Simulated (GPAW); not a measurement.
# How bonding lowers the inner potential of TaSe₂

TaSe₂ (space group P3̄m1, No. 164), a = 3.465 Å and c = 7.192 Å. An unrelaxed 14.4 Å thick slab with its faces normal to [001] was run with PBE in GPAW. The curves are averages over planes parallel to the faces: above, the electron density less that of free spherical atoms; below, what this does to the electrostatic potential. Grey lines mark the atomic planes; the vacuum lies on both sides.

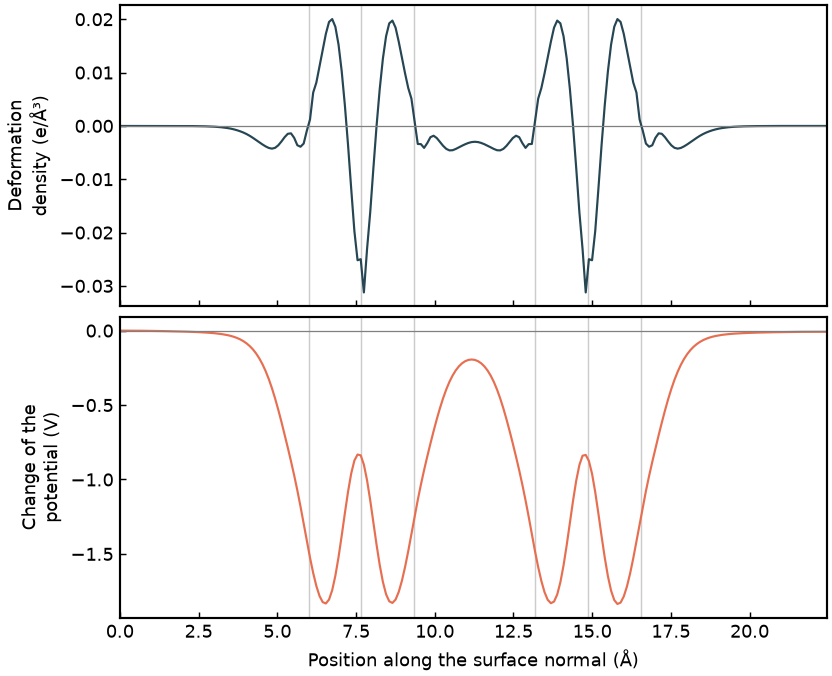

Averaged over the slab the potential changes by −0.99 V. Superposed free atoms alone have a mean inner potential of 17.33 V, so the slab comes to 16.34 V. Free atoms have wide outer clouds; in the solid these are drawn in, which lowers the mean potential. An electron wave that passes through is shifted in phase by this potential, which is how electron holography measures it.

Unless a measurement is named, the values are calculated.

What the underlying runs cost (GPAW, PBE, TaSe2, cutoff 450 eV), all on 4 MPI ranks of Intel Xeon Platinum 8559C (Emerald Rapids), shared host:

| run | atoms | k-mesh | wall time |
| --- | --- | --- | --- |
| SCF and density | 3 | 6×6×3 | 6.5 s |
| slab of the crystal | – | 5×3×1 | 28 s |
